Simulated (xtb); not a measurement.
## Run report: CH$_{5}$NO$_{2}$Si, frequency calculation (part 1 of 2)

The run: frequency calculation of CH$_{5}$NO$_{2}$Si, SMILES NC(=O)[SiH2]O. Method and program: GFN1-xTB (xtb 6.7.1 later snapshot).

The geometry was optimised with GFN1-xTB.

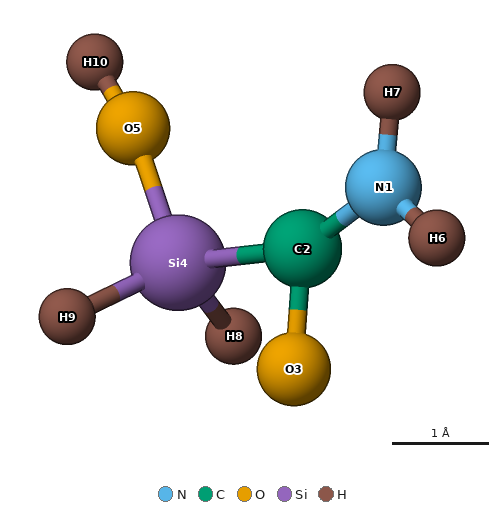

*The structure as given in the input (ball-and-stick view, seen at a tilt; atoms are numbered from 1 in the order of the input).*

Bond lengths as drawn: C–N 1.33 Å, C–O 1.27 Å, C–Si 1.87 Å, H–N 1.00 to 1.01 Å, H–O 0.95 Å, H–Si 1.44 Å and O–Si 1.63 Å.

**The input (geom.xyz)**
```
10
CH5NO2Si
N     -1.18594500     1.46786800     0.64535400
C     -0.59610100     0.56548500    -0.13809300
O     -0.93655200     0.46460900    -1.35585400
Si     0.59688600    -0.81857300    -0.53939100
O      1.52177900    -1.31252500     0.70519900
H     -1.89853300     2.05961600     0.25359600
H     -0.93611000     1.56835400     1.61016100
H     -0.20276700    -1.95079900    -0.92730700
H      1.49780500    -0.30768900    -1.53898400
H      2.13953900    -1.73634600     1.28532900
```

**File xcontrol**
```
$hess
   sccacc=100
$end
```

Hardware: 1 thread of Arm Neoverse V2, 24 GiB of memory available, shared host.

Launch command:
```bash
xtb geom.xyz --input xcontrol --gfn1 --hess > xtb.out
```

**The program's output**
```
* xtb version 6.7.1
   ID    Z sym.   atoms
    1    7 N      1
    2    6 C      2
    3    8 O      3, 5
    4   14 Si     4
    5    1 H      6-10

           -------------------------------------------------
          |                Calculation Setup                |
           -------------------------------------------------

          program call               : xtb geom.xyz --input xcontrol --gfn1 --hess
          coordinate file            : geom.xyz
          omp threads                :                     1

########################################################################
[WARNING] Please study the warnings concerning your input carefully
-1- prog_main_parseArguments: The use of '--gfn1' is discouraged, please use '--gfn 1' next time
########################################################################

           -------------------------------------------------
          |                 G F N 1 - x T B                 |
           -------------------------------------------------

      * Hamiltonian:
        H0-scaling (s, p, d)           1.850000    2.250000    2.000000
        zeta-weighting                 0.000000
      * Dispersion:
        s8                             2.400000
        a1                             0.630000
        a2                             5.000000
        s9                             0.000000
      * Repulsion:
        kExp                           1.500000
        rExp                           1.000000
      * Coulomb:
        alpha                          2.000000
        third order                    atomic
        anisotropic                    false
      * Halogen bond correction:
        rad-scale                      1.300000
        damping                        0.440000

          ...................................................
          :                      SETUP                      :
          :.................................................:
          :  # basis functions                  36          :
          :  # atomic orbitals                  35          :
          :  # shells                           21          :
          :  # electrons                        30          :
          :  # halogen bonds                     0          :
          :  max. iterations                   250          :
          :  Hamiltonian                  GFN1-xTB          :
          :  restarted?                      false          :
          :  GBSA solvation                  false          :
          :  PC potential                    false          :
          :  electronic temp.          300.0000000     K    :
          :  accuracy                    1.0000000          :
          :  -> integral cutoff          0.2500000E+02      :
          :  -> integral neglect         0.1000000E-07      :
          :  -> SCF convergence          0.1000000E-05 Eh   :
          :  -> wf. convergence          0.2000000E-04 e    :
          :  Broyden damping             0.4000000          :
          :  net charge                          0          :
          :  unpaired electrons                  0          :
          ...................................................

 iter      E             dE          RMSdq      gap      omega  full diag
   1    -19.4335137 -0.194335E+02  0.730E+00    4.50       0.0  T
   2    -19.5247484 -0.912347E-01  0.432E+00    3.89       1.0  T
   3    -19.5252159 -0.467532E-03  0.145E+00    4.07       1.0  T
   4    -19.5288739 -0.365803E-02  0.199E-01    3.96       1.0  T
   5    -19.5290221 -0.148134E-03  0.602E-02    3.98       1.0  T
   6    -19.5290378 -0.157265E-04  0.920E-03    3.98       3.4  T
   7    -19.5290380 -0.227011E-06  0.264E-03    3.98      12.0  T
   8    -19.5290381 -0.296491E-07  0.498E-04    3.98      63.5  T
   9    -19.5290381 -0.834600E-09  0.114E-04    3.98     276.6  T
  10    -19.5290381 -0.573550E-10  0.353E-05    3.98     897.0  T

   *** convergence criteria satisfied after 10 iterations ***

         #    Occupation            Energy/Eh            Energy/eV
      -------------------------------------------------------------
         1        2.0000           -0.7945767             -21.6215
       ...           ...                  ...                  ...
         9        2.0000           -0.5438536             -14.7990
        10        2.0000           -0.5417610             -14.7421
        11        2.0000           -0.5279428             -14.3661
        12        2.0000           -0.4784114             -13.0182
        13        2.0000           -0.4535263             -12.3411
        14        2.0000           -0.4243945             -11.5484
        15        2.0000           -0.4004473             -10.8967 (HOMO)
        16                         -0.2543014              -6.9199 (LUMO)
        17                         -0.1404925              -3.8230
        18                         -0.1309097              -3.5622
        19                         -0.1216023              -3.3090
        20                         -0.0809410              -2.2025
       ...                                ...                  ...
        35                          1.6121832              43.8697
      -------------------------------------------------------------
                  HL-Gap            0.1461459 Eh            3.9768 eV
             Fermi-level           -0.3273744 Eh           -8.9083 eV

 SCC (total)                   0 d,  0 h,  0 min,  0.006 sec
 SCC setup                      ...        0 min,  0.000 sec (  1.228%)
 Dispersion                     ...        0 min,  0.000 sec (  0.605%)
 classical contributions        ...        0 min,  0.000 sec (  0.099%)
 integral evaluation            ...        0 min,  0.001 sec ( 21.832%)
 iterations                     ...        0 min,  0.002 sec ( 37.113%)
 molecular gradient             ...        0 min,  0.002 sec ( 37.624%)
 printout                       ...        0 min,  0.000 sec (  1.310%)

         :::::::::::::::::::::::::::::::::::::::::::::::::::::
         ::                     SUMMARY                     ::
         :::::::::::::::::::::::::::::::::::::::::::::::::::::
         :: total energy             -19.369705494702 Eh    ::
         :: gradient norm              0.000082333141 Eh/a0 ::
         :: HOMO-LUMO gap              3.976831097260 eV    ::
         ::.................................................::
         :: SCC energy               -19.529038056068 Eh    ::
         :: -> electrostatic           0.096490137790 Eh    ::
         :: repulsion energy           0.162241342969 Eh    ::
         :: dispersion energy         -0.002908781603 Eh    ::
         :: halogen bond corr.         0.000000000000 Eh    ::
         :: add. restraining           0.000000000000 Eh    ::
         :: total charge              -0.000000000000 e     ::
         :::::::::::::::::::::::::::::::::::::::::::::::::::::

           -------------------------------------------------
          |                Numerical Hessian                |
           -------------------------------------------------
step length          :   0.00500
SCC accuracy         : 100.00000
Hessian scale factor :   1.00000
frozen atoms in %    :   0.00000    0
RMS gradient         :   0.00008
estimated CPU  time      0.00 min

writing file <hessian>, containing the non-mass-weighted Hessian matrix in atomic units (Eₕ/Bohr²).

 projected vibrational frequencies (cm⁻¹)
eigval :       -0.00    -0.00     0.00     0.00     0.00     0.00
eigval :      168.03   168.86   214.76   298.02   300.67   406.05
eigval :      430.29   453.21   562.10   641.27   646.42   803.81
eigval :      823.17   855.33   898.59  1039.43  1381.73  1484.33
eigval :     1540.59  2275.39  2279.97  3500.82  3625.30  3811.71
           -------------------------------------------------
          |                Property Printout                |
           -------------------------------------------------

    * Orbital Energies and Occupations

         #    Occupation            Energy/Eh            Energy/eV
      -------------------------------------------------------------
         1        2.0000           -0.7945767             -21.6215
       ...           ...                  ...                  ...
         3        2.0000           -0.7498040             -20.4032
         4        2.0000           -0.6410926             -17.4450
         5        2.0000           -0.6197303             -16.8637
         6        2.0000           -0.6023262             -16.3901
         7        2.0000           -0.5726509             -15.5826
         8        2.0000           -0.5495258             -14.9534
         9        2.0000           -0.5438536             -14.7990
        10        2.0000           -0.5417610             -14.7421
        11        2.0000           -0.5279431             -14.3661
        12        2.0000           -0.4784116             -13.0182
        13        2.0000           -0.4535266             -12.3411
        14        2.0000           -0.4243945             -11.5484
        15        2.0000           -0.4004474             -10.8967 (HOMO)
        16                         -0.2543014              -6.9199 (LUMO)
        17                         -0.1404924              -3.8230
        18                         -0.1309095              -3.5622
        19                         -0.1216023              -3.3090
        20                         -0.0809410              -2.2025
        21                         -0.0372452              -1.0135
        22                         -0.0362998              -0.9878
        23                         -0.0168653              -0.4589
        24                         -0.0081474              -0.2217
        25                          0.1166288               3.1736
        26                          0.1279329               3.4812
       ...                                ...                  ...
        35                          1.6121834              43.8697
      -------------------------------------------------------------
                  HL-Gap            0.1461460 Eh            3.9768 eV
             Fermi-level           -0.3273744 Eh           -8.9083 eV
```

The xtb run behind this (10 atoms in its input) took 0.25 s (wall time) on one thread of Arm Neoverse V2. The machine was shared with other jobs, which can slow a run.
